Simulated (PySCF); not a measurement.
# SbH2Cl (SMILES [Cl][SbH2]) at 3 levels

Wanted: a comparison of 3 runs (PBE/STO-6G, SVWN5/STO-6G, CCSDTQ/STO-6G) of SbH2Cl. The job is set up through a Python script.

The calculation is run with PySCF 2.14.0.

## (1) The molecule

SbH2Cl: 4 atoms, total charge 0, spin state singlet. As SMILES, `[Cl][SbH2]`. The Sb2–H3 distance was set to 2.569 Å, away from the relaxed value. At this shape a bond of the SMILES string is far longer than usual.

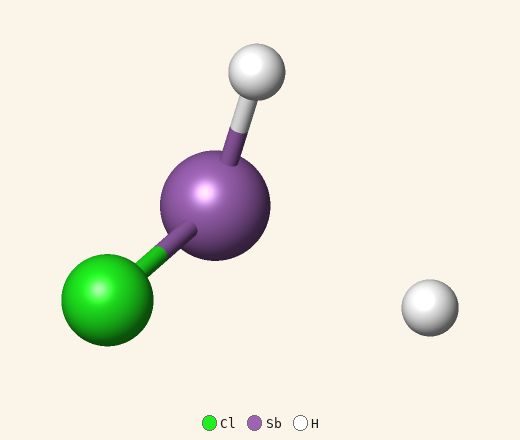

Viewed from a chosen angle; chlorine green, antimony purple, hydrogen white.

## (2) A single-point energy at PBE/STO-6G (run 1)

input.xyz reads:

```xyz
4
ClH2Sb
Cl    -1.723300     0.742902    -1.354753
Sb     0.563300     0.178902    -1.300853
H      0.379700    -1.183700     0.868900
H      1.019500     1.564202    -0.403353
```

calc.py reads:

```python
from pyscf import gto, dft

mol = gto.Mole()
mol.atom = 'input.xyz'
mol.max_memory = 1860
mol.basis = 'sto-6g'
mol.verbose = 4
mol.build()

calc0 = dft.RKS(mol)
calc0.xc = 'pbe'
calc0.conv_tol = 1e-10
calc0.grids.level = 5
calc0.kernel()
if not calc0.converged:
    calc0 = calc0.newton().run(calc0.mo_coeff, calc0.mo_occ)

e_tot = calc0.e_tot
print('Final energy', e_tot)
```

Command:

```
$ OMP_NUM_THREADS=1 python calc.py
```

Standard output:

```text
PySCF version 2.14.0

[... 87 lines left out ...]
converged SCF energy = -6744.8371344065
Final energy -6744.837134406501
```

Run time: 9.6 s. Hardware: 1 thread of Arm Neoverse V1, shared host; peak memory 0.28 GiB.

## (3) The energy at SVWN5/STO-6G (run 2)

start.xyz reads:

```xyz
4

Cl    -1.723300     0.742902    -1.354753
Sb     0.563300     0.178902    -1.300853
H      0.379700    -1.183700     0.868900
H      1.019500     1.564202    -0.403353
```

input.py reads:

```python
from pyscf import gto, dft

mol = gto.Mole()
mol.atom = 'start.xyz'
mol.charge = 0
mol.basis = 'sto-6g'
mol.max_memory = 1860
mol.verbose = 4
mol.build()

calc0 = dft.RKS(mol)
calc0.xc = 'svwn'
calc0.conv_tol = 1e-10
calc0.grids.level = 5
calc0.kernel()
if not calc0.converged:
    calc0 = calc0.newton().run(calc0.mo_coeff, calc0.mo_occ)

e_tot = calc0.e_tot
print(f'total energy: {e_tot:.8f} hartree')
```

Command:

```
$ OMP_NUM_THREADS=1 python input.py
```

Standard output:

```text
PySCF version 2.14.0

[... 82 lines left out ...]
converged SCF energy = -6738.09169953813
total energy: -6738.09169954 hartree
```

Wall time 5.7 s (1 thread of Arm Neoverse V1, shared host); peak memory 0.17 GiB.

## (4) The energy at CCSDTQ/STO-6G (run 3)

run.py reads:

```python
from pyscf import gto, cc

mol = gto.Mole()
mol.atom = [
    ('Cl', (-1.723300, 0.742902, -1.354753)),
    ('Sb', (0.563300, 0.178902, -1.300853)),
    ('H', (0.379700, -1.183700, 0.868900)),
    ('H', (1.019500, 1.564202, -0.403353)),
]
mol.basis = 'sto-6g'
mol.charge = 0
mol.max_memory = 1860
mol.verbose = 4
mol.build()

hf = mol.RHF()
hf.conv_tol = 1e-10
hf.kernel()
if not hf.converged:
    hf = hf.newton().run(hf.mo_coeff, hf.mo_occ)

mycc = cc.CCSDTQ(hf, frozen=23)
mycc.kernel()
e_tot = mycc.e_tot
print('E = %.10f Eh' % e_tot)
```

Command:

```
$ OMP_NUM_THREADS=1 python run.py
```

Standard output:

```text
PySCF version 2.14.0

[... 56 lines left out ...]
converged SCF energy = -6742.71711596806
[... 24 lines left out ...]
Init t2, MP2 energy = -6742.780328399640  E_corr(MP2) -0.063212431575
[... 18 lines left out ...]
RCCSDTQ converged
[... 3 lines left out ...]
E = -6742.8269915398 Eh
```

Run time: 20 s. Hardware: 1 thread of Arm Neoverse V1, shared host; peak memory 0.17 GiB.

## (5) All runs side by side

```csv
run,level,integration grid,frozen core orbitals,energy (Eh),dipole moment (D) of the reference,HOMO energy (eV),LUMO energy (eV),wall time
1,PBE/STO-6G,5,–,-6744.837134,2.09,-3.94,-0.99,9.6 s
2,SVWN5/STO-6G,5,–,-6738.091700,2.21,-3.87,-0.95,5.7 s
3,CCSDTQ/STO-6G,–,23,-6742.826992,2.75,-6.98,3.19,20 s
```

## (6) Summary of results

```
                                           quantity           value
                                run 3: total energy  -6742.82699 Eh
        run 3: dipole moment (Hartree–Fock density)          2.75 D
         run 3: HOMO energy (Hartree–Fock orbitals)        -6.98 eV
         run 3: LUMO energy (Hartree–Fock orbitals)         3.19 eV
       run 3: HOMO–LUMO gap (Hartree–Fock orbitals)        10.18 eV
run 3: correlation energy (23 core orbitals frozen)      -109.9 mEh
                               run 3: T1 diagnostic           0.012
```

Totals of different functionals can't be ranked against each other. In runs 1, 2, 3 the basis is minimal, so the values are rough. In runs 1, 2, 3 relativity is left out where basis or elements ask for it. All runs together took 35 s, the longest 20 s.
